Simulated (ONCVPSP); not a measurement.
# Pseudopotential generation for germanium: ONCV, PBEsol

Do these settings give a usable potential? It is generated, then checked for transferability, scattering, ghosts and hardness.

Program: ONCVPSP 4.0.1.1 (patched build). Reference atom: PBEsol, scalar-relativistic, spherical and spin-unpolarised. All values are calculated.

## Step 1: The atom and the settings

The settings as typed:

```
element                 : germanium (Ge, Z = 32)
type                    : optimised norm-conserving Vanderbilt (ONCV)
frozen core             : [Ne]
valence charge          : 22
reference configuration : 3s2 3p6 3d10 4s2 4p1.5 (charge +0.5)
partial waves           : 3s+4s: rc 0.90 bohr, ncon 5, nbas 8, qcut 12.7 1/bohr, 2 projectors; 3p+4p: rc 0.90 bohr, ncon 5, nbas 9, qcut 18.5 1/bohr, 2 projectors; 3d: rc 1.20 bohr, ncon 4, nbas 9, qcut 12.2 1/bohr, 1 projector
local potential         : polynomial inside 0.85 bohr (lpopt 5, dvloc0 0 Ha)
core correction         : Teter function, fcfact 5.25, rcfact 1.75
```

## Step 2: The generation run

Contents of Ge.dat:

```
# ATOM AND REFERENCE CONFIGURATION
# atsym  z   nc   nv     iexc    psfile
  Ge 32.00    3    5  -116133      upf
#
#   n    l    f
    1    0    2.00
    2    0    2.00
    2    1    6.00
    3    0    2.00
    3    1    6.00
    3    2   10.00
    4    0    2.00
    4    1    1.50
#
# PSEUDOPOTENTIAL AND OPTIMIZATION
# lmax
    2
#
#   l,   rc,      ep,       ncon, nbas, qcut
    0    0.90    0.00    5    8   12.70
    1    0.90    0.00    5    9   18.50
    2    1.20    0.00    4    9   12.20
#
# LOCAL POTENTIAL
# lloc, lpopt,  rc(5),   dvloc0
    4    5    0.85    0.00
#
# VANDERBILT-KLEINMAN-BYLANDER PROJECTORs
# l, nproj, debl
    0    2    2.20
    1    2    1.00
    2    1    3.50
#
# MODEL CORE CHARGE
# icmod, fcfact, rcfact
    3    5.25    1.75
#
# LOG DERIVATIVE ANALYSIS
# epsh1, epsh2, depsh
   -8.00    5.00    0.04
#
# OUTPUT GRID
# rlmax, drl
    6.00    0.01
#
# TEST CONFIGURATIONS
# ncnf
    4
# nvcnf
#   n    l    f
    5
    3    0    2.00
    3    1    6.00
    3    2   10.00
    4    0    2.00
    4    1    2.00
#
    5
    3    0    2.00
    3    1    6.00
    3    2   10.00
    4    0    2.00
    4    1    1.00
#
    5
    3    0    2.00
    3    1    6.00
    3    2   10.00
    4    0    2.00
    4    1    0.00
#
    5
    3    0    2.00
    3    1    6.00
    3    2   10.00
    4    0    1.00
    4    1    2.00
#
```

The run is started by

```
$ oncvpsp.x < Ge.dat > Ge.out
```

Output in Ge.out (without the consistency checks and plot data):

```text
ONCVPSP  (Optimized Norm-Conservinng Vanderbilt PSeudopotential)
scalar-relativistic version 4.0.1.1, modified

#   n    l    f        energy (Ha)
    1    0    2.00    -4.0263643E+02
    2    0    2.00    -5.0526123E+01
    2    1    6.00    -4.4184858E+01
    3    0    2.00    -6.3342047E+00
    3    1    6.00    -4.3978810E+00
    3    2   10.00    -1.2330270E+00
    4    0    2.00    -5.7417100E-01
    4    1    1.50    -2.7169449E-01

Reference configufation results
  iterations    26
  all-electron total energy (Ha)   -2.09719096D+03

Begin loop to  construct optimized pseudo wave functions
and semi-local pseudopoentials for all angular momenta

Calculating optimized projector #   1

 for l=   0

    Fraction of norm inside rc  0.881369
    Optimizing pswf for qcut=  12.70 a_B^-1,  ecut=  80.69 Ha
    Residual kinetic energy error=  4.65D-04 Ha

    Energy error per electron        Cutoff
         Ha          eV             Ha
         0.01000     0.27211       61.07
         0.00100     0.02721       75.32
         0.00010     0.00272      176.87
         0.00001     0.00027      216.94

Calculating optimized projector #   2

 for l=   0

    Fraction of norm inside rc  0.039729
    Optimizing pswf for qcut=  12.70 a_B^-1,  ecut=  80.69 Ha
    Residual kinetic energy error=  1.08D-04 Ha

    Energy error per electron        Cutoff
         Ha          eV             Ha
         0.01000     0.27211       47.66
         0.00100     0.02721       66.57
         0.00010     0.00272       81.31
         0.00001     0.00027      181.73

Calculating optimized projector #   1

 for l=   1

    Fraction of norm inside rc  0.845591
    Optimizing pswf for qcut=  18.50 a_B^-1,  ecut= 171.10 Ha
    Residual kinetic energy error=  1.90D-07 Ha

    Energy error per electron        Cutoff
         Ha          eV             Ha
         0.01000     0.27211       45.72
         0.00100     0.02721      100.06
         0.00010     0.00272      126.28
         0.00001     0.00027      144.41

Calculating optimized projector #   2

 for l=   1

    Fraction of norm inside rc  0.023793
    Optimizing pswf for qcut=  18.50 a_B^-1,  ecut= 171.10 Ha
    Residual kinetic energy error=  1.74D-08 Ha

    Energy error per electron        Cutoff
         Ha          eV             Ha
         0.01000     0.27211       31.93
         0.00100     0.02721       44.95
         0.00010     0.00272       97.27
         0.00001     0.00027      125.99

Calculating optimized projector #   1

 for l=   2

    Fraction of norm inside rc  0.885934
    Optimizing pswf for qcut=  12.21 a_B^-1,  ecut=  74.56 Ha
    Residual kinetic energy error=  6.07D-05 Ha

    Energy error per electron        Cutoff
         Ha          eV             Ha
         0.01000     0.27211       57.08
         0.00100     0.02721       65.56
         0.00010     0.00272       72.75
         0.00001     0.00027      200.06

Construct Vanderbilt / Kleinmman-Bylander projectors

B matrix Hermiticity error, ll=   0
   1   2    1.0748E-03

  Orthonormal projector coefficients  8.9424E+01  7.7884E+00

B matrix Hermiticity error, ll=   1
   1   2    5.3827E-04

  Orthonormal projector coefficients  6.4549E+00 -1.1187E+00

Model core correction analysis
  based on d2Exc/dn_idn_j

d2excae - all-electron derivatives

   -4.547223D-02   -4.277681D-02   -3.459793D-02   -2.821911D-03
   -1.432497D-03
   -4.277693D-02   -4.165990D-02   -3.417585D-02   -3.305047D-03
   -1.650181D-03
   -3.459820D-02   -3.417601D-02   -3.322298D-02   -6.307800D-03
   -3.172267D-03
   -2.821846D-03   -3.304918D-03   -6.307194D-03   -3.414583D-02
   -2.812945D-02
   -1.432504D-03   -1.650173D-03   -3.172079D-03   -2.812714D-02
   -3.069537D-02

d2excps - pseudofunction derivatives with no core correction

   -4.821759D-02   -4.580060D-02   -3.676605D-02   -3.346797D-03
   -1.729898D-03
   -4.580082D-02   -4.425664D-02   -3.632104D-02   -3.776637D-03
   -1.894274D-03
   -3.676624D-02   -3.632115D-02   -3.438747D-02   -6.191995D-03
   -3.128775D-03
   -3.346688D-03   -3.776537D-03   -6.191386D-03   -3.417916D-02
   -2.814989D-02
   -1.729928D-03   -1.894280D-03   -3.128585D-03   -2.814758D-02
   -3.070538D-02

rms 2nd derivative error    1.467685E-03

rmatch, rhocmatch    0.3210   94.0216

Teter function model core charge with specified parameters

d2excps - pseudofunction derivatives with core correction

   -3.824808D-02   -3.713911D-02   -3.280109D-02   -2.500844D-03
   -1.288522D-03
   -3.713913D-02   -3.630027D-02   -3.245850D-02   -3.058905D-03
   -1.494748D-03
   -3.280110D-02   -3.245847D-02   -3.225383D-02   -5.875492D-03
   -2.939894D-03
   -2.500761D-03   -3.058766D-03   -5.874878D-03   -3.410699D-02
   -2.811324D-02
   -1.288516D-03   -1.494732D-03   -2.939701D-03   -2.811093D-02
   -3.068532D-02

rms 2nd derivative error    2.519366E-03

Pseudoatom total energy -285.130130

Diagnostic tests using Vanderbilt-Kleinman-Bylander pseudopotentials
  1 or more projectors used as specified by nproj input data

   l    rcore       rmatch      e in        delta e   norm test  slope test

   0   0.9034803   0.9309119  -6.3342047   0.0003640   1.0000708   1.0001318
   0   0.9034803   0.9309119  -0.5741710   0.0000680   1.0003492   1.0001334

   1   0.9034803   0.9309119  -4.3978810   0.0000110   1.0002672   1.0003125
   1   0.9034803   0.9309119  -0.2716945   0.0000197   1.0001718   1.0001380

   2   1.2039869   1.2405425  -1.2330270  -0.0000088   0.9999907   1.0000131

 Testing for bound ghosts
   n   l    E NL Schr. Eq   E Basis Diag.   E Cutoff

   1   0       -6.333841       -6.333815    322.62
   2   0       -0.574103       -0.212284    322.62

   2   1       -4.397870       -4.397720    484.90
   3   1       -0.271675        0.323964    484.90

   3   2       -1.233036       -1.232613    238.20

 Testing for highly-localized positive-energy ghosts
       l    <radius>/rc     E Basis Diag.   E Cutoff

       0        0.672357       84.325967    322.62  WARNING - GHOST(+)

Test configuration 0

   n   l     f        eae           eps        diff
   1   0  2.0000 -402.63642531
   2   0  2.0000  -50.52612253
   2   1  6.0000  -44.18485837
   3   0  2.0000   -6.33420474   -6.33384076    3.64D-04
   3   1  6.0000   -4.39788099   -4.39787000    1.10D-05
   3   2 10.0000   -1.23302702   -1.23303580   -8.79D-06
   4   0  2.0000   -0.57417100   -0.57410299    6.80D-05
   4   1  1.5000   -0.27169449   -0.27167478    1.97D-05

    Total energies and differences
      AE_ref= -2.09719096D+03  AE_tst= -2.09719096D+03  dif=  0.00D+00
      PS_ref= -2.85130130D+02  PS_tst= -2.85130130D+02  dif=  1.14D-13
      PSP excitation error= -1.14D-13

Test configuration 1

   n   l     f        eae           eps        diff
   1   0  2.0000 -402.47925915
   2   0  2.0000  -50.36994596
   2   1  6.0000  -44.02854919
   3   0  2.0000   -6.17815540   -6.17771315    4.42D-04
   3   1  6.0000   -4.24181632   -4.24174459    7.17D-05
   3   2 10.0000   -1.07721084   -1.07717089    3.99D-05
   4   0  2.0000   -0.43157489   -0.43151481    6.01D-05
   4   1  2.0000   -0.14321623   -0.14320277    1.35D-05

    Total energies and differences
      AE_ref= -2.09719096D+03  AE_tst= -2.09729404D+03  dif= -1.03D-01
      PS_ref= -2.85130130D+02  PS_tst= -2.85233211D+02  dif= -1.03D-01
      PSP excitation error=  5.08D-06

Test configuration 2

   n   l     f        eae           eps        diff
   1   0  2.0000 -402.81481964
   2   0  2.0000  -50.70273372
   2   1  6.0000  -44.36169648
   3   0  2.0000   -6.51055147   -6.51034905    2.02D-04
   3   1  6.0000   -4.57423367   -4.57435160   -1.18D-04
   3   2 10.0000   -1.40889149   -1.40899928   -1.08D-04
   4   0  2.0000   -0.73106627   -0.73099074    7.55D-05
   4   1  1.0000   -0.41368296   -0.41365731    2.57D-05

    Total energies and differences
      AE_ref= -2.09719096D+03  AE_tst= -2.09702014D+03  dif=  1.71D-01
      PS_ref= -2.85130130D+02  PS_tst= -2.84959294D+02  dif=  1.71D-01
      PSP excitation error= -1.15D-05

Test configuration 3

   n   l     f        eae           eps        diff
   1   0  2.0000 -403.22436181
   2   0  2.0000  -51.10592045
   2   1  6.0000  -44.76566347
   3   0  2.0000   -6.91266269   -6.91309662   -4.34D-04
   3   1  6.0000   -4.97630339   -4.97693886   -6.35D-04
   3   2 10.0000   -1.80910453   -1.80960029   -4.96D-04
   4   0  2.0000   -1.07613442   -1.07605102    8.34D-05

    Total energies and differences
      AE_ref= -2.09719096D+03  AE_tst= -2.09645239D+03  dif=  7.39D-01
      PS_ref= -2.85130130D+02  PS_tst= -2.84391500D+02  dif=  7.39D-01
      PSP excitation error= -6.06D-05

Test configuration 4

   n   l     f        eae           eps        diff
   1   0  2.0000 -402.88101213
   2   0  2.0000  -50.76628728
   2   1  6.0000  -44.42521764
   3   0  2.0000   -6.57627543   -6.57651761   -2.42D-04
   3   1  6.0000   -4.63972909   -4.64023943   -5.10D-04
   3   2 10.0000   -1.47244753   -1.47309246   -6.45D-04
   4   0  1.0000   -0.76688037   -0.76679366    8.67D-05
   4   1  2.0000   -0.44267157   -0.44264278    2.88D-05

    Total energies and differences
      AE_ref= -2.09719096D+03  AE_tst= -2.09669932D+03  dif=  4.92D-01
      PS_ref= -2.85130130D+02  PS_tst= -2.84638512D+02  dif=  4.92D-01
      PSP excitation error=  1.93D-05
```

It took 3.3 s on 1 thread of Intel Xeon 6975P-C, shared host.

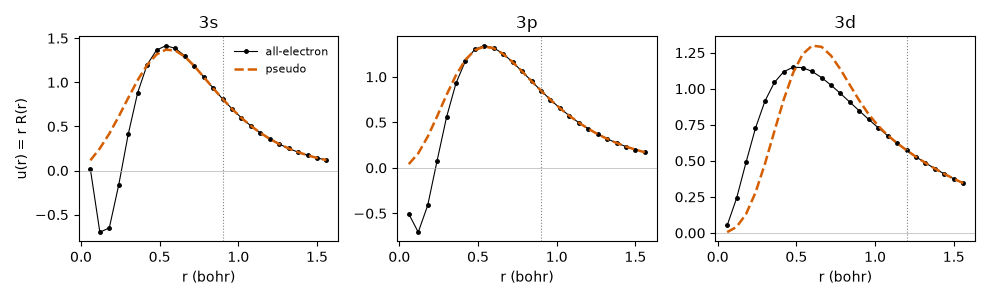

Bound waves of the atom and their pseudo partners (3s, 3p, 3d), with the matching radii dotted. The curves join 26 sampled radii, too few to resolve the innermost nodes.

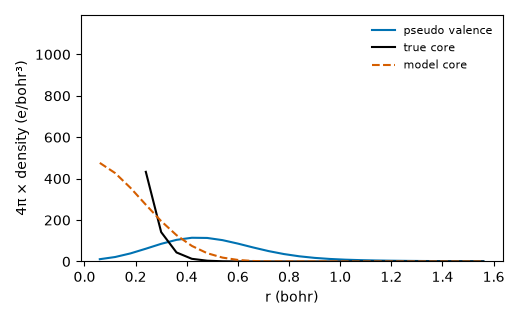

Valence density, true core and model core. The true core is left out near the nucleus, where the program caps it.

## Step 3: The configuration tests of the same run

Excitation and ionisation energies from 3s2 3p6 3d10 4s2 4p1.5, with the error of the potential.

```tsv
valence configuration	charge	ΔE all-electron (eV)	error AE − PS (meV)
3s2 3p6 3d10 4s2 4p2	0	-2.805	+0.1
3s2 3p6 3d10 4s2 4p1	+1	4.648	-0.3
3s2 3p6 3d10 4s2 4p0	+2	20.097	-1.6
3s2 3p6 3d10 4s1 4p2	+1	13.378	+0.5
```

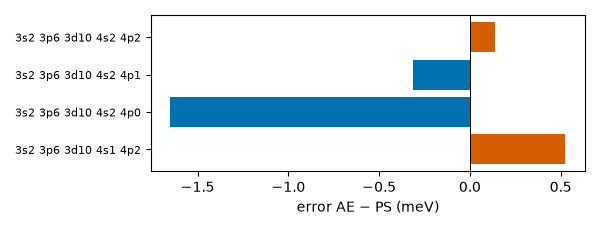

Error of the potential in each test configuration.

## Step 4: Logarithmic derivatives

Taken from the files of the generation run. The phase is arctan(r·R′/R) of the radial function R, unwrapped, with energies in Ha. A pole is an energy at which the radial function vanishes at the test radius. The pseudo phase is shifted by a multiple of π to meet the all-electron one at the reference energy. Levels narrower than the energy grid can be missing from the poles. The last column is the largest difference on the grid between −0.5 and +0.5 Ha.

```tsv
channel	radius (bohr)	reference (Ha)	poles AE	poles PS	window around the reference with phases within 0.05 rad (Ha)	largest difference near zero (rad)
s	0.91	-0.57	-4.04	-4.03	the whole range	0.000
p	0.91	-0.27	-1.97	-1.97	the whole range	0.000
d	1.22	-1.23	-0.55	-0.53	below 1.0	0.024
```

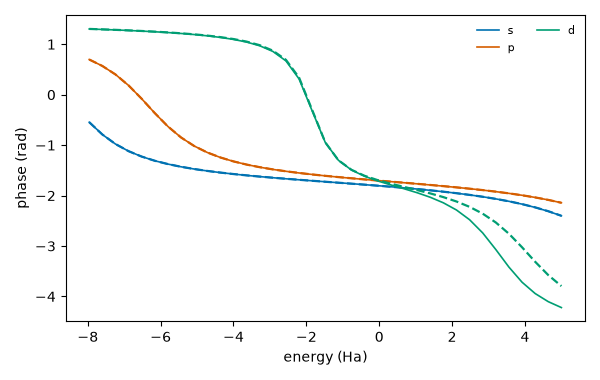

All-electron (solid) and pseudo (dashed) phases against energy.

## Step 5: Convergence and ghost test

Read off the output, the cutoffs (Ha) at which the residual kinetic energy of the hardest occupied pseudo-wave falls to 1 and 0.1 mHa per electron: 100 Ha and 177 Ha.

The program's own ghost test: no bound ghost flagged; GHOST(+) flagged for s at 2294.6 eV.

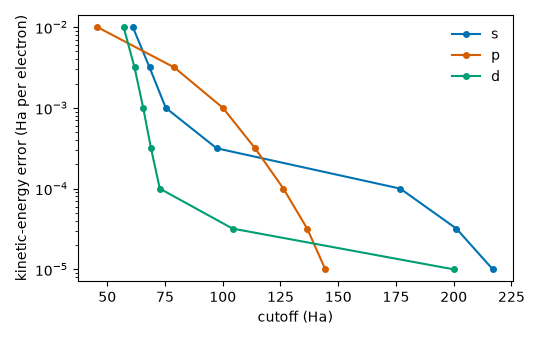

Convergence profile of the first projector's wave in each channel.

## Step 6: Results

| quantity | value |
| --- | --- |
| cutoffs for 1 and 0.1 mHa per electron, occupied waves | 100 Ha and 177 Ha |
| bound ghosts | none found |
| GHOST(+) flags | s at 2295 eV |
| largest test error (AE − PS) | -1.6 meV, for 3s2 3p6 3d10 4s2 4p0 |
| largest phase difference near zero energy, channels read | 0.024 rad |
| rms error of d²Exc/dn², without and with the model core | 1.47 and 2.52 mHa |

**Reading.** By total energies transferability is very good: the largest error is 1.6 meV on 20.1 eV, for 3s2 3p6 3d10 4s2 4p0. By its cutoff, 100 Ha for the looser tolerance, it is very hard. At the looser tolerance the 3p wave is the slowest; 3s needs 75 Ha. The program's ghost test flags no bound state. Near zero energy the phases of the channels with partial waves agree within 0.024 rad. The program also flags highly localised states, GHOST(+) (s). These are tests on the free atom; a crystal test is still owed.
